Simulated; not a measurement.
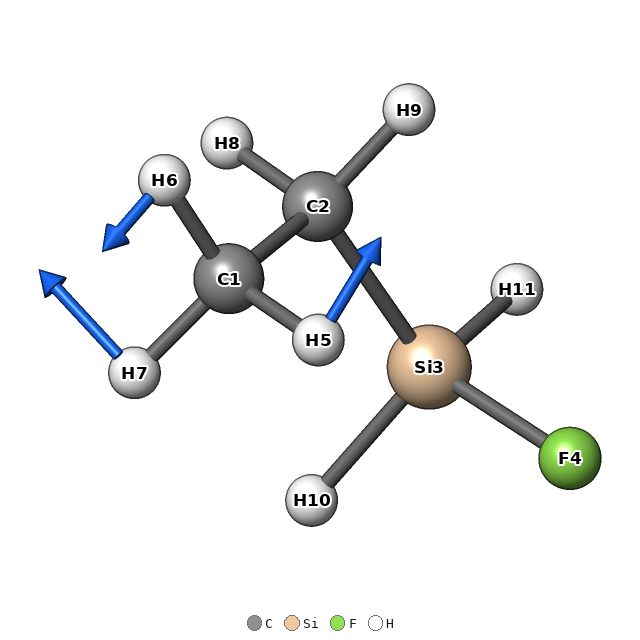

The arrows show one normal mode. Harmonic vibrations computed with RKS PBE0-D4/def2-TZVP at a stationary point of the same level.

What kind of motion is it?

Answer. Mostly H–C–H bending.

At what wavenumber does it lie?

Answer. 1495 cm⁻¹; it is mode 19 of 27 counted from the lowest.

Run time: the PBE0-D4/def2-TZVP vibrational analysis behind this needed 1.7 min of wall time on one NVIDIA H100 GPU, with 2 threads of AMD EPYC 7R13. Shared host and GPU; development build.
